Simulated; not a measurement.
**Run report: CH7AlO, molecular dynamics (part 1 of 4)**

System: CH7AlO.
Method: RKS PBE-D4/def2-SVPD.

It belongs to a series of runs on one base structure; here: dynamics from the highest image of the converged band. Figures and captions count atoms from 1; the log counts them from 0 in places.

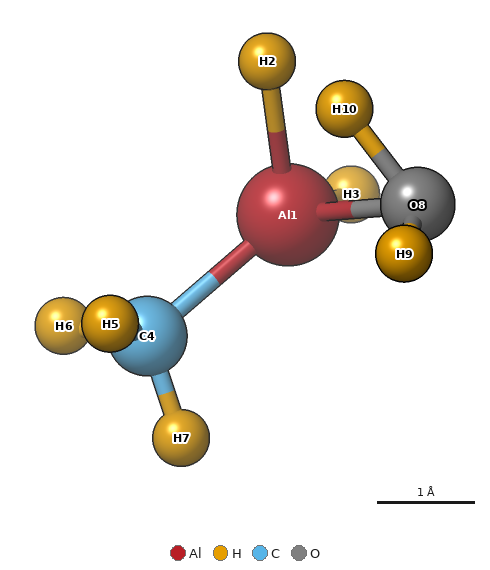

Figure 1. The input geometry (ball-and-stick view, seen at an oblique angle; atoms are numbered from 1 in the order of the input). Sticks mark near contacts. Bond lengths as drawn: Al–C 1.96 Å, Al–H 1.59 to 1.79 Å, Al–O 1.94 Å, C–H 1.11 Å and H–O 0.97 to 1.24 Å.

### Results in brief

```csv
quantity,value
outcome,finished
mean temperature over the second half,641 K
trajectory,"200 steps, 100 fs"
ensemble,nve
temperature in the input,100.0 K
time step,0.5 fs
potential energy (last step),−9783.6178 eV
mean-field energy (last step),−9783.5152 eV
largest force (length of the vector) (last step),2.413 eV/Å
hardware,"4 threads of Arm Neoverse V1, 24 GiB of memory available, shared host"
wall time,3.4 min (CPU time 13 min)
peak memory,0.15 GiB
```

### Remarks

So short a trajectory is not equilibrated.

### The input
```yaml
crystal:
  periodic: [false, false, false]
  atoms:
    - { symbol: Al, position_ang: [0.010469, -0.194328, -0.049585] }
    - { symbol: H, position_ang: [-0.164168, -0.213781, 1.7278] }
    - { symbol: H, position_ang: [1.376507, 0.519288, -0.448357] }
    - { symbol: C, position_ang: [-1.715357, 0.038794, -0.957932] }
    - { symbol: H, position_ang: [-2.553617, -0.448919, -0.419855] }
    - { symbol: H, position_ang: [-1.983662, 1.10787, -1.083325] }
    - { symbol: H, position_ang: [-1.682673, -0.398213, -1.978934] }
    - { symbol: O, position_ang: [0.314895, -2.018608, 0.520372] }
    - { symbol: H, position_ang: [-0.391298, -2.675222, 0.380591] }
    - { symbol: H, position_ang: [0.024504, -1.241981, 1.447527] }
basis:
  gaussian: { orbitals: def2-SVPD }
hamiltonian:
  xc: pbe
  dispersion: d4
md:
  timestep: 0.5
  n_steps: 200
  ensemble: nve
  temperature: 100.0
  initial_velocities: maxwell_boltzmann
  seed: 10945
```

Run as:
```bash
dft run input.yaml --threads 4 --pin off --max-ram 5120MiB --backend cpu --events-out ev --progress --plain --runs-dir out
```

### What the program printed
```
Engine: dft, aarch64-unknown-linux-gnu
Functional definition: PBE
  parameter kappa = 0.804
  parameter beta = 0.06672455060314922
  exchange = pbe_x(kappa = kappa, mu = beta*pi^2/3)
  correlation = pbe_c(beta = beta)
1031 factors; their error is unknown
mean field evaluation 1: about -9770.4476 eV, gradient 7.7e1 eV
mean field evaluation 2: about -9729.0242 eV, gradient 1.5e2 eV
mean field evaluation 4: about -9782.6696 eV, gradient 1.3e1 eV
mean field evaluation 8: about -9783.0105 eV, gradient 2.0e-1 eV
mean field evaluation 16: about -9783.0106 eV, gradient 5.5e-5 eV
mean field -9783.01061502 eV, -359.5190089394 hartree, gradient 5.5e-5 eV, S^2 0.000000; 0 other end points of the search recorded, 0 dependent functions left out
the calculation of the forces begins
reference -9783.01067085 eV, -359.5190109909 hartree; 17, 17 occupied and 106, 106 virtual orbitals, 1031 factors
md step     0: t =     0.00 fs  T =   100.0 K  F+E_penalty+E_count = -9783.14617564 eV  E_kin = 0.103408 eV  conserved = -9783.04276764 eV  (26 SCF iters)
these checks for a lower state are left out or cut short: starts, cluster_reference, orbital_swaps, neighbouring_geometries, increment
1031 factors; their error is unknown
mean field -9783.00733416 eV, -359.5188883698 hartree, gradient 1.3e-5 eV, S^2 0.000000; 0 other end points of the search recorded, 0 dependent functions left out
the calculation of the forces begins
reference -9783.00738997 eV, -359.5188904207 hartree; 17, 17 occupied and 106, 106 virtual orbitals, 1031 factors
md step     1: t =     0.50 fs  T =    97.0 K  F+E_penalty+E_count = -9783.14297230 eV  E_kin = 0.100265 eV  conserved = -9783.04270732 eV  (31 SCF iters)
[... from here on the SCF iterations and repeated set-up lines of each step are left out, up to the last step ...]
md step     2: t =     1.00 fs  T =    89.1 K  F+E_penalty+E_count = -9783.13466678 eV  E_kin = 0.092127 eV  conserved = -9783.04253977 eV  (31 SCF iters)
md step     3: t =     1.50 fs  T =    78.9 K  F+E_penalty+E_count = -9783.12387492 eV  E_kin = 0.081549 eV  conserved = -9783.04232640 eV  (31 SCF iters)
md step     4: t =     2.00 fs  T =    69.4 K  F+E_penalty+E_count = -9783.11390830 eV  E_kin = 0.071756 eV  conserved = -9783.04215275 eV  (31 SCF iters)
md step     5: t =     2.50 fs  T =    63.2 K  F+E_penalty+E_count = -9783.10746198 eV  E_kin = 0.065375 eV  conserved = -9783.04208689 eV  (30 SCF iters)
md step     6: t =     3.00 fs  T =    61.3 K  F+E_penalty+E_count = -9783.10557169 eV  E_kin = 0.063426 eV  conserved = -9783.04214520 eV  (32 SCF iters)
md step     7: t =     3.50 fs  T =    62.9 K  F+E_penalty+E_count = -9783.10735739 eV  E_kin = 0.065070 eV  conserved = -9783.04228717 eV  (30 SCF iters)
md step     8: t =     4.00 fs  T =    65.9 K  F+E_penalty+E_count = -9783.11063210 eV  E_kin = 0.068190 eV  conserved = -9783.04244174 eV  (31 SCF iters)
md step     9: t =     4.50 fs  T =    68.1 K  F+E_penalty+E_count = -9783.11298565 eV  E_kin = 0.070441 eV  conserved = -9783.04254497 eV  (31 SCF iters)
md step    10: t =     5.00 fs  T =    67.9 K  F+E_penalty+E_count = -9783.11277953 eV  E_kin = 0.070215 eV  conserved = -9783.04256474 eV  (32 SCF iters)
md step    11: t =     5.50 fs  T =    64.9 K  F+E_penalty+E_count = -9783.10966286 eV  E_kin = 0.067158 eV  conserved = -9783.04250536 eV  (31 SCF iters)
md step    12: t =     6.00 fs  T =    60.1 K  F+E_penalty+E_count = -9783.10452765 eV  E_kin = 0.062131 eV  conserved = -9783.04239646 eV  (31 SCF iters)
md step    13: t =     6.50 fs  T =    54.9 K  F+E_penalty+E_count = -9783.09905672 eV  E_kin = 0.056778 eV  conserved = -9783.04227842 eV  (31 SCF iters)
md step    14: t =     7.00 fs  T =    51.2 K  F+E_penalty+E_count = -9783.09509366 eV  E_kin = 0.052905 eV  conserved = -9783.04218843 eV  (32 SCF iters)
md step    15: t =     7.50 fs  T =    50.2 K  F+E_penalty+E_count = -9783.09404784 eV  E_kin = 0.051895 eV  conserved = -9783.04215256 eV  (32 SCF iters)
md step    16: t =     8.00 fs  T =    52.5 K  F+E_penalty+E_count = -9783.09648724 eV  E_kin = 0.054309 eV  conserved = -9783.04217817 eV  (28 SCF iters)
md step    17: t =     8.50 fs  T =    57.8 K  F+E_penalty+E_count = -9783.10202660 eV  E_kin = 0.059774 eV  conserved = -9783.04225220 eV  (31 SCF iters)
md step    18: t =     9.00 fs  T =    65.0 K  F+E_penalty+E_count = -9783.10953423 eV  E_kin = 0.067188 eV  conserved = -9783.04234651 eV  (32 SCF iters)
md step    19: t =     9.50 fs  T =    72.7 K  F+E_penalty+E_count = -9783.11756872 eV  E_kin = 0.075138 eV  conserved = -9783.04243093 eV  (31 SCF iters)
md step    20: t =    10.00 fs  T =    79.6 K  F+E_penalty+E_count = -9783.12484518 eV  E_kin = 0.082358 eV  conserved = -9783.04248674 eV  (31 SCF iters)
md step    21: t =    10.50 fs  T =    85.1 K  F+E_penalty+E_count = -9783.13052226 eV  E_kin = 0.088010 eV  conserved = -9783.04251276 eV  (30 SCF iters)
md step    22: t =    11.00 fs  T =    88.7 K  F+E_penalty+E_count = -9783.13423335 eV  E_kin = 0.091718 eV  conserved = -9783.04251578 eV  (31 SCF iters)
md step    23: t =    11.50 fs  T =    90.4 K  F+E_penalty+E_count = -9783.13599608 eV  E_kin = 0.093500 eV  conserved = -9783.04249626 eV  (30 SCF iters)
md step    24: t =    12.00 fs  T =    90.7 K  F+E_penalty+E_count = -9783.13620439 eV  E_kin = 0.093759 eV  conserved = -9783.04244491 eV  (30 SCF iters)
md step    25: t =    12.50 fs  T =    90.3 K  F+E_penalty+E_count = -9783.13574724 eV  E_kin = 0.093390 eV  conserved = -9783.04235677 eV  (30 SCF iters)
md step    26: t =    13.00 fs  T =    90.7 K  F+E_penalty+E_count = -9783.13605834 eV  E_kin = 0.093811 eV  conserved = -9783.04224740 eV  (30 SCF iters)
md step    27: t =    13.50 fs  T =    93.5 K  F+E_penalty+E_count = -9783.13886732 eV  E_kin = 0.096715 eV  conserved = -9783.04215277 eV  (30 SCF iters)
md step    28: t =    14.00 fs  T =   100.1 K  F+E_penalty+E_count = -9783.14565523 eV  E_kin = 0.103545 eV  conserved = -9783.04211040 eV  (30 SCF iters)
md step    29: t =    14.50 fs  T =   111.2 K  F+E_penalty+E_count = -9783.15708676 eV  E_kin = 0.114949 eV  conserved = -9783.04213792 eV  (30 SCF iters)
md step    30: t =    15.00 fs  T =   126.2 K  F+E_penalty+E_count = -9783.17273705 eV  E_kin = 0.130512 eV  conserved = -9783.04222477 eV  (30 SCF iters)
md step    31: t =    15.50 fs  T =   144.0 K  F+E_penalty+E_count = -9783.19124247 eV  E_kin = 0.148902 eV  conserved = -9783.04234070 eV  (30 SCF iters)
md step    32: t =    16.00 fs  T =   162.8 K  F+E_penalty+E_count = -9783.21076778 eV  E_kin = 0.168319 eV  conserved = -9783.04244876 eV  (30 SCF iters)
md step    33: t =    16.50 fs  T =   180.9 K  F+E_penalty+E_count = -9783.22958832 eV  E_kin = 0.187072 eV  conserved = -9783.04251650 eV  (30 SCF iters)
md step    34: t =    17.00 fs  T =   197.4 K  F+E_penalty+E_count = -9783.24661647 eV  E_kin = 0.204096 eV  conserved = -9783.04252091 eV  (31 SCF iters)
md step    35: t =    17.50 fs  T =   212.1 K  F+E_penalty+E_count = -9783.26177714 eV  E_kin = 0.219324 eV  conserved = -9783.04245264 eV  (29 SCF iters)
md step    36: t =    18.00 fs  T =   226.1 K  F+E_penalty+E_count = -9783.27615479 eV  E_kin = 0.233833 eV  conserved = -9783.04232222 eV  (30 SCF iters)
md step    37: t =    18.50 fs  T =   241.4 K  F+E_penalty+E_count = -9783.29181479 eV  E_kin = 0.249650 eV  conserved = -9783.04216520 eV  (30 SCF iters)
md step    38: t =    19.00 fs  T =   260.3 K  F+E_penalty+E_count = -9783.31122739 eV  E_kin = 0.269188 eV  conserved = -9783.04203912 eV  (30 SCF iters)
md step    39: t =    19.50 fs  T =   284.7 K  F+E_penalty+E_count = -9783.33636380 eV  E_kin = 0.294360 eV  conserved = -9783.04200418 eV  (30 SCF iters)
md step    40: t =    20.00 fs  T =   314.9 K  F+E_penalty+E_count = -9783.36776992 eV  E_kin = 0.325676 eV  conserved = -9783.04209364 eV  (31 SCF iters)
md step    41: t =    20.50 fs  T =   349.9 K  F+E_penalty+E_count = -9783.40407226 eV  E_kin = 0.361781 eV  conserved = -9783.04229094 eV  (31 SCF iters, 3 dispersion substeps)
md step    42: t =    21.00 fs  T =   386.5 K  F+E_penalty+E_count = -9783.44225310 eV  E_kin = 0.399722 eV  conserved = -9783.04253144 eV  (31 SCF iters, 3 dispersion substeps)
md step    43: t =    21.50 fs  T =   421.6 K  F+E_penalty+E_count = -9783.47866010 eV  E_kin = 0.435931 eV  conserved = -9783.04272911 eV  (30 SCF iters, 3 dispersion substeps)
md step    44: t =    22.00 fs  T =   452.1 K  F+E_penalty+E_count = -9783.51034347 eV  E_kin = 0.467532 eV  conserved = -9783.04281129 eV  (30 SCF iters, 3 dispersion substeps)
md step    45: t =    22.50 fs  T =   477.2 K  F+E_penalty+E_count = -9783.53618143 eV  E_kin = 0.493436 eV  conserved = -9783.04274587 eV  (30 SCF iters, 3 dispersion substeps)
md step    46: t =    23.00 fs  T =   497.8 K  F+E_penalty+E_count = -9783.55735952 eV  E_kin = 0.514804 eV  conserved = -9783.04255567 eV  (30 SCF iters, 3 dispersion substeps)
md step    47: t =    23.50 fs  T =   517.0 K  F+E_penalty+E_count = -9783.57697569 eV  E_kin = 0.534657 eV  conserved = -9783.04231851 eV  (30 SCF iters, 3 dispersion substeps)
md step    48: t =    24.00 fs  T =   538.3 K  F+E_penalty+E_count = -9783.59879955 eV  E_kin = 0.556656 eV  conserved = -9783.04214327 eV  (30 SCF iters, 3 dispersion substeps)
md step    49: t =    24.50 fs  T =   564.2 K  F+E_penalty+E_count = -9783.62557932 eV  E_kin = 0.583457 eV  conserved = -9783.04212194 eV  (30 SCF iters, 3 dispersion substeps)
md step    50: t =    25.00 fs  T =   595.1 K  F+E_penalty+E_count = -9783.65764413 eV  E_kin = 0.615367 eV  conserved = -9783.04227744 eV  (31 SCF iters, 3 dispersion substeps)
md step    51: t =    25.50 fs  T =   628.6 K  F+E_penalty+E_count = -9783.69257746 eV  E_kin = 0.650032 eV  conserved = -9783.04254499 eV  (31 SCF iters, 3 dispersion substeps)
md step    52: t =    26.00 fs  T =   660.9 K  F+E_penalty+E_count = -9783.72621899 eV  E_kin = 0.683412 eV  conserved = -9783.04280675 eV  (31 SCF iters, 3 dispersion substeps)
md step    53: t =    26.50 fs  T =   688.1 K  F+E_penalty+E_count = -9783.75448133 eV  E_kin = 0.711527 eV  conserved = -9783.04295419 eV  (30 SCF iters, 3 dispersion substeps)
md step    54: t =    27.00 fs  T =   708.0 K  F+E_penalty+E_count = -9783.77503365 eV  E_kin = 0.732096 eV  conserved = -9783.04293797 eV  (30 SCF iters, 3 dispersion substeps)
md step    55: t =    27.50 fs  T =   720.7 K  F+E_penalty+E_count = -9783.78806943 eV  E_kin = 0.745284 eV  conserved = -9783.04278512 eV  (28 SCF iters, 3 dispersion substeps)
md step    56: t =    28.00 fs  T =   728.5 K  F+E_penalty+E_count = -9783.79590395 eV  E_kin = 0.753326 eV  conserved = -9783.04257753 eV  (30 SCF iters, 3 dispersion substeps)
md step    57: t =    28.50 fs  T =   734.3 K  F+E_penalty+E_count = -9783.80171723 eV  E_kin = 0.759307 eV  conserved = -9783.04241064 eV  (30 SCF iters, 3 dispersion substeps)
md step    58: t =    29.00 fs  T =   740.5 K  F+E_penalty+E_count = -9783.80809131 eV  E_kin = 0.765743 eV  conserved = -9783.04234857 eV  (30 SCF iters, 3 dispersion substeps)
md step    59: t =    29.50 fs  T =   748.1 K  F+E_penalty+E_count = -9783.81601558 eV  E_kin = 0.773616 eV  conserved = -9783.04239925 eV  (30 SCF iters, 3 dispersion substeps)
md step    60: t =    30.00 fs  T =   756.4 K  F+E_penalty+E_count = -9783.82474522 eV  E_kin = 0.782227 eV  conserved = -9783.04251795 eV  (31 SCF iters, 3 dispersion substeps)
md step    61: t =    30.50 fs  T =   763.8 K  F+E_penalty+E_count = -9783.83247299 eV  E_kin = 0.789839 eV  conserved = -9783.04263435 eV  (30 SCF iters, 3 dispersion substeps)
md step    62: t =    31.00 fs  T =   768.5 K  F+E_penalty+E_count = -9783.83740814 eV  E_kin = 0.794719 eV  conserved = -9783.04268944 eV  (31 SCF iters, 3 dispersion substeps)
md step    63: t =    31.50 fs  T =   769.8 K  F+E_penalty+E_count = -9783.83868327 eV  E_kin = 0.796015 eV  conserved = -9783.04266810 eV  (30 SCF iters, 3 dispersion substeps)
md step    64: t =    32.00 fs  T =   767.8 K  F+E_penalty+E_count = -9783.83658767 eV  E_kin = 0.793980 eV  conserved = -9783.04260787 eV  (30 SCF iters, 3 dispersion substeps)
md step    65: t =    32.50 fs  T =   763.4 K  F+E_penalty+E_count = -9783.83200336 eV  E_kin = 0.789433 eV  conserved = -9783.04257019 eV  (30 SCF iters, 3 dispersion substeps)
md step    66: t =    33.00 fs  T =   757.1 K  F+E_penalty+E_count = -9783.82549194 eV  E_kin = 0.782904 eV  conserved = -9783.04258833 eV  (30 SCF iters, 3 dispersion substeps)
md step    67: t =    33.50 fs  T =   748.7 K  F+E_penalty+E_count = -9783.81681315 eV  E_kin = 0.774178 eV  conserved = -9783.04263506 eV  (30 SCF iters, 3 dispersion substeps)
md step    68: t =    34.00 fs  T =   737.5 K  F+E_penalty+E_count = -9783.80532287 eV  E_kin = 0.762675 eV  conserved = -9783.04264754 eV  (30 SCF iters, 3 dispersion substeps)
md step    69: t =    34.50 fs  T =   723.7 K  F+E_penalty+E_count = -9783.79089559 eV  E_kin = 0.748312 eV  conserved = -9783.04258330 eV  (30 SCF iters, 3 dispersion substeps)
md step    70: t =    35.00 fs  T =   708.0 K  F+E_penalty+E_count = -9783.77456987 eV  E_kin = 0.732119 eV  conserved = -9783.04245092 eV  (30 SCF iters, 3 dispersion substeps)
md step    71: t =    35.50 fs  T =   692.5 K  F+E_penalty+E_count = -9783.75842666 eV  E_kin = 0.716126 eV  conserved = -9783.04230104 eV  (30 SCF iters, 3 dispersion substeps)
md step    72: t =    36.00 fs  T =   679.5 K  F+E_penalty+E_count = -9783.74481555 eV  E_kin = 0.702621 eV  conserved = -9783.04219481 eV  (30 SCF iters, 3 dispersion substeps)
md step    73: t =    36.50 fs  T =   670.4 K  F+E_penalty+E_count = -9783.73539549 eV  E_kin = 0.693217 eV  conserved = -9783.04217801 eV  (30 SCF iters, 3 dispersion substeps)
md step    74: t =    37.00 fs  T =   665.5 K  F+E_penalty+E_count = -9783.73041546 eV  E_kin = 0.688151 eV  conserved = -9783.04226469 eV  (27 SCF iters, 3 dispersion substeps)
md step    75: t =    37.50 fs  T =   663.5 K  F+E_penalty+E_count = -9783.72850015 eV  E_kin = 0.686073 eV  conserved = -9783.04242683 eV  (31 SCF iters, 3 dispersion substeps)
md step    76: t =    38.00 fs  T =   661.9 K  F+E_penalty+E_count = -9783.72709607 eV  E_kin = 0.684502 eV  conserved = -9783.04259414 eV  (30 SCF iters, 3 dispersion substeps)
md step    77: t =    38.50 fs  T =   658.5 K  F+E_penalty+E_count = -9783.72357180 eV  E_kin = 0.680895 eV  conserved = -9783.04267647 eV  (30 SCF iters, 3 dispersion substeps)
md step    78: t =    39.00 fs  T =   651.8 K  F+E_penalty+E_count = -9783.71661300 eV  E_kin = 0.674002 eV  conserved = -9783.04261076 eV  (30 SCF iters, 3 dispersion substeps)
md step    79: t =    39.50 fs  T =   642.9 K  F+E_penalty+E_count = -9783.70718524 eV  E_kin = 0.664777 eV  conserved = -9783.04240791 eV  (30 SCF iters, 3 dispersion substeps)
md step    80: t =    40.00 fs  T =   634.6 K  F+E_penalty+E_count = -9783.69835635 eV  E_kin = 0.656195 eV  conserved = -9783.04216118 eV  (30 SCF iters, 3 dispersion substeps)
md step    81: t =    40.50 fs  T =   630.4 K  F+E_penalty+E_count = -9783.69387220 eV  E_kin = 0.651876 eV  conserved = -9783.04199669 eV  (30 SCF iters, 3 dispersion substeps)
md step    82: t =    41.00 fs  T =   632.7 K  F+E_penalty+E_count = -9783.69625386 eV  E_kin = 0.654262 eV  conserved = -9783.04199202 eV  (30 SCF iters, 3 dispersion substeps)
md step    83: t =    41.50 fs  T =   641.6 K  F+E_penalty+E_count = -9783.70560948 eV  E_kin = 0.663476 eV  conserved = -9783.04213371 eV  (30 SCF iters, 3 dispersion substeps)
md step    84: t =    42.00 fs  T =   655.1 K  F+E_penalty+E_count = -9783.71980608 eV  E_kin = 0.677463 eV  conserved = -9783.04234310 eV  (30 SCF iters, 3 dispersion substeps)
md step    85: t =    42.50 fs  T =   670.3 K  F+E_penalty+E_count = -9783.73563667 eV  E_kin = 0.693099 eV  conserved = -9783.04253762 eV  (30 SCF iters, 3 dispersion substeps)
md step    86: t =    43.00 fs  T =   684.1 K  F+E_penalty+E_count = -9783.75010344 eV  E_kin = 0.707437 eV  conserved = -9783.04266608 eV  (30 SCF iters, 3 dispersion substeps)
md step    87: t =    43.50 fs  T =   694.9 K  F+E_penalty+E_count = -9783.76124534 eV  E_kin = 0.718536 eV  conserved = -9783.04270942 eV  (30 SCF iters, 3 dispersion substeps)
md step    88: t =    44.00 fs  T =   701.9 K  F+E_penalty+E_count = -9783.76845756 eV  E_kin = 0.725789 eV  conserved = -9783.04266901 eV  (30 SCF iters, 3 dispersion substeps)
md step    89: t =    44.50 fs  T =   705.8 K  F+E_penalty+E_count = -9783.77246079 eV  E_kin = 0.729897 eV  conserved = -9783.04256423 eV  (30 SCF iters, 3 dispersion substeps)
md step    90: t =    45.00 fs  T =   708.4 K  F+E_penalty+E_count = -9783.77496840 eV  E_kin = 0.732532 eV  conserved = -9783.04243604 eV  (30 SCF iters, 3 dispersion substeps)
md step    91: t =    45.50 fs  T =   711.4 K  F+E_penalty+E_count = -9783.77801958 eV  E_kin = 0.735680 eV  conserved = -9783.04233945 eV  (30 SCF iters, 3 dispersion substeps)
md step    92: t =    46.00 fs  T =   716.4 K  F+E_penalty+E_count = -9783.78312016 eV  E_kin = 0.740803 eV  conserved = -9783.04231677 eV  (28 SCF iters, 3 dispersion substeps)
md step    93: t =    46.50 fs  T =   723.6 K  F+E_penalty+E_count = -9783.79060552 eV  E_kin = 0.748236 eV  conserved = -9783.04236976 eV  (30 SCF iters, 3 dispersion substeps)
md step    94: t =    47.00 fs  T =   732.2 K  F+E_penalty+E_count = -9783.79962262 eV  E_kin = 0.757161 eV  conserved = -9783.04246143 eV  (30 SCF iters, 3 dispersion substeps)
md step    95: t =    47.50 fs  T =   740.9 K  F+E_penalty+E_count = -9783.80868374 eV  E_kin = 0.766133 eV  conserved = -9783.04255087 eV  (30 SCF iters, 3 dispersion substeps)
md step    96: t =    48.00 fs  T =   748.2 K  F+E_penalty+E_count = -9783.81627842 eV  E_kin = 0.773652 eV  conserved = -9783.04262648 eV  (30 SCF iters, 3 dispersion substeps)
md step    97: t =    48.50 fs  T =   752.7 K  F+E_penalty+E_count = -9783.82108698 eV  E_kin = 0.778392 eV  conserved = -9783.04269499 eV  (30 SCF iters, 3 dispersion substeps)
md step    98: t =    49.00 fs  T =   753.5 K  F+E_penalty+E_count = -9783.82193495 eV  E_kin = 0.779188 eV  conserved = -9783.04274649 eV  (30 SCF iters, 3 dispersion substeps)
md step    99: t =    49.50 fs  T =   749.7 K  F+E_penalty+E_count = -9783.81798012 eV  E_kin = 0.775236 eV  conserved = -9783.04274448 eV  (30 SCF iters, 3 dispersion substeps)
```
